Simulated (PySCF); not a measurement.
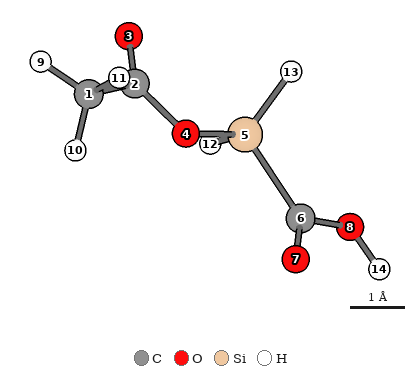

**Figure 1.** The structure as given in the input (ball-and-stick view, seen at a tilt; atoms are numbered from 1 in the order of the input). Bond lengths as drawn: C–C 1.50 Å, C–H 1.09 Å, C–O 1.20 to 1.34 Å, C–Si 1.92 Å, H–O 0.97 Å, H–Si 1.46 Å and O–Si 1.65 Å.

**NMR shielding calculation, with input and output: C$_{3}$H$_{6}$O$_{4}$Si**

C$_{3}$H$_{6}$O$_{4}$Si, SMILES CC(=O)O[SiH2]C(=O)O, computed with GIAO OPBE/aug-cc-pVDZ NMR shielding, non-relativistic, gas phase (PySCF 2.14.0).

The geometry comes from this level: GFN2-xTB. It belongs to a series of runs on one base structure; here: OPBE/aug-cc-pVDZ; level_shift 0.2. Figures and captions count atoms from 1; the log counts them from 0 in places.

**Input file**
```
{"job": {"kind": "nmr", "xc": "OPBE", "basis": "aug-cc-pVDZ", "pop": true, "scf": {"level_shift": 0.2}}, "charge": 0, "multiplicity": 1}
C     -2.749494    -0.426118     0.088237
C     -1.606725     0.529986    -0.073348
O     -1.700763     1.712276    -0.249113
O     -0.417611    -0.075977     0.012079
Si     1.014247     0.731001    -0.102819
C      2.304904    -0.674079     0.064725
O      2.132124    -1.849027     0.251447
O      3.532483    -0.150407    -0.058654
H     -3.675550     0.041445    -0.232377
H     -2.555976    -1.332631    -0.478689
H     -2.827065    -0.696443     1.140049
H      1.159198     1.362228    -1.408275
H      1.174337     1.668224     1.002757
H      4.215211    -0.840950     0.021815
```

The first line tells a small driver script what to run in PySCF; the rest is the geometry in Å.

Hardware: 1 CPU thread, shared host.

Run as:
```bash
OMP_NUM_THREADS=1 python <driver script> task.json out
```

**Output**
```
final grid: 122616 points
cycle   1  E = -707.8330460948  dE =  1.418e+00  |g| = 1.339e+00  |ddm| = 8.496e+00
cycle   2  E = -707.3629525068  dE =  4.701e-01  |g| = 2.134e+00  |ddm| = 4.389e+00
cycle   3  E = -708.1407080312  dE = -7.778e-01  |g| = 5.175e-01  |ddm| = 2.106e+00
cycle   4  E = -708.1925256481  dE = -5.182e-02  |g| = 1.389e-01  |ddm| = 6.132e-01
cycle   5  E = -708.1971141584  dE = -4.589e-03  |g| = 2.154e-02  |ddm| = 1.880e-01
cycle   6  E = -708.1972346114  dE = -1.205e-04  |g| = 1.798e-02  |ddm| = 8.075e-02
cycle   7  E = -708.1972796106  dE = -4.500e-05  |g| = 1.001e-02  |ddm| = 3.194e-02
cycle   8  E = -708.1972972321  dE = -1.762e-05  |g| = 3.389e-03  |ddm| = 1.309e-02
cycle   9  E = -708.1972996004  dE = -2.368e-06  |g| = 6.786e-04  |ddm| = 5.002e-03
cycle  10  E = -708.1972997238  dE = -1.234e-07  |g| = 2.162e-04  |ddm| = 1.634e-03
cycle  11  E = -708.1972997370  dE = -1.314e-08  |g| = 8.618e-05  |ddm| = 5.729e-04
cycle  12  E = -708.1972997381  dE = -1.155e-09  |g| = 7.582e-05  |ddm| = 3.369e-04
cycle  13  E = -708.1972997393  dE = -1.178e-09  |g| = 1.782e-05  |ddm| = 1.287e-04
cycle  14  E = -708.1972997394  dE = -9.845e-11  |g| = 7.258e-06  |ddm| = 5.670e-05
level shift removed, Fock matrix diagonalised once more
converged SCF energy = -708.1972997394

GIAO shielding tensors (ppm)
atom      isotropic    diamagn.    paramagn.     s11        s22        s33       span
  0 C      175.986     232.858     -56.872    156.494    167.911    203.554     47.060
  1 C       34.598     239.633    -205.035    -55.571     70.740     88.625    144.196
  2 O      -73.768     399.129    -472.898   -297.910   -177.442    254.048    551.958
  3 O      156.295     383.221    -226.926     38.704    193.606    236.574    197.869
  4 Si     448.501     883.860    -435.359    412.895    416.824    515.784    102.888
  5 C       31.080     250.000    -218.920    -61.968     60.560     94.648    156.616
  6 O     -103.778     387.211    -490.989   -369.918   -192.224    250.809    620.727
  7 O      120.362     391.513    -271.150    -44.084    164.320    240.851    284.934
  8 H       29.804      26.706       3.098     26.056     28.450     34.906      8.851
  9 H       29.496      30.275      -0.779     25.688     29.333     33.466      7.778
 10 H       29.478      27.245       2.233     26.565     28.322     33.547      6.982
 11 H       26.273      27.566      -1.293     22.599     25.491     30.728      8.128
 12 H       26.316      27.616      -1.300     22.679     25.438     30.832      8.153
 13 H       25.107      36.052     -10.945     19.036     24.041     32.245     13.210
```

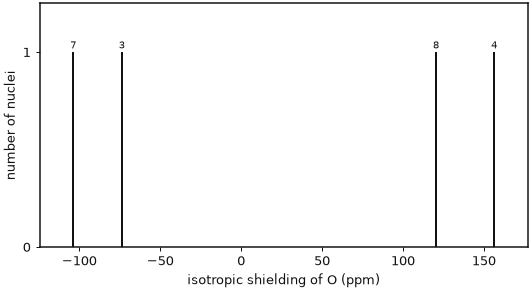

**Figure 2.** Isotropic shieldings of the oxygen nuclei in this fixed geometry, labelled by atom number; shielding grows to the right, so chemical shift grows to the left. The least shielded is O7 (−103.8 ppm), the most shielded O4 (156.3 ppm).

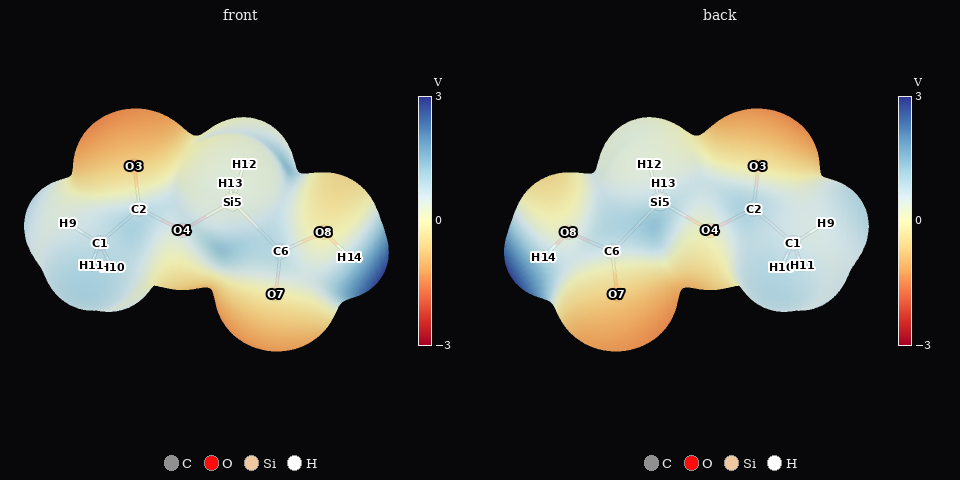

**Figure 3.** The molecular electrostatic potential painted on the density surface at 0.002 e/bohr³, seen at a tilt and from behind; the colour scale runs from red (negative) to blue (positive). A positive charge is drawn to the negative regions and a negative charge to the positive ones.

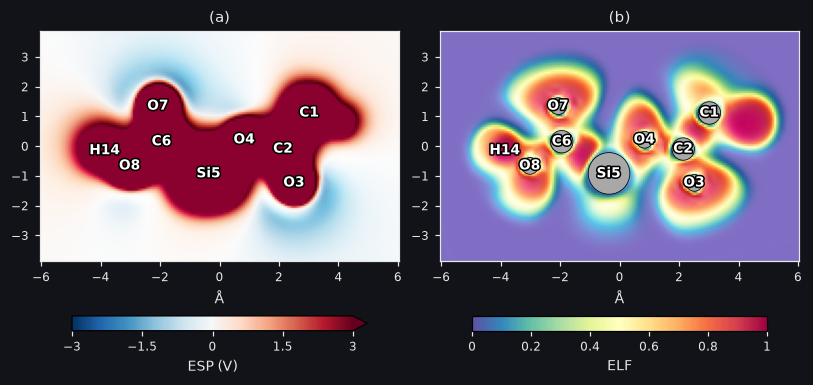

**Figure 4.** (a) molecular electrostatic potential; (b) electron localisation function on the plane of atoms Si5, C6 and O7. Grey discs, where drawn, cover atomic cores. The section cuts through C, O, Si and H sites. C–O (1.20 Å): the ELF peaks at about 0.85 between the atoms (a multiple bond by its length, whose ELF region spreads away from the axis). C–C (1.50 Å): the ELF peaks at about 0.95 between the atoms, which marks localised, shared-pair bonding. C–Si (1.92 Å): the ELF peaks at about 1 between the atoms, as expected for localised, shared-pair bonding.

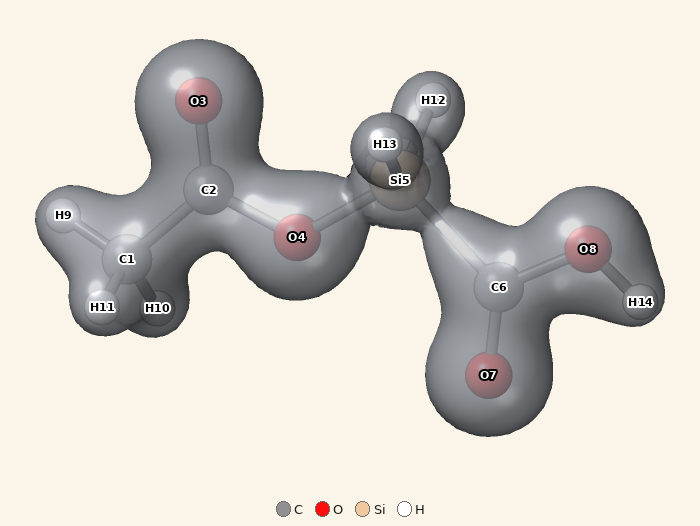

**Figure 5.** Isosurface of the total electron density at 0.6 e/Å³ (grey), seen at a tilt. At this value the surface is in one piece. On the grid the lowest density along these lines, outside the cores, is 2.9 e/Å³ (C–O, 1.20 Å), 1.7 e/Å³ (C–C, 1.50 Å), 0.9 e/Å³ (Si–O, 1.65 Å) and 0.74 e/Å³ (C–Si, 1.92 Å).

**Key numbers**

- outcome: converged
- total energy: −708.197300 hartree
- HOMO: −6.47 eV
- LUMO: −1.85 eV
- dipole moment: 0.97 D
- isotropic shielding, C: 31.1 to 176.0 ppm
- isotropic shielding, O: −103.8 to 156.3 ppm
- isotropic shielding, Si: 448.5 ppm
- isotropic shielding, H: 25.1 to 29.8 ppm
- wall time: 61 s
- peak memory: 0.72 GiB

**Remarks**

Settings chosen away from the usual ones: OPBE/aug-cc-pVDZ; level_shift 0.2.

Hardware used: one thread of Arm Neoverse V2. The machine was shared with other jobs.
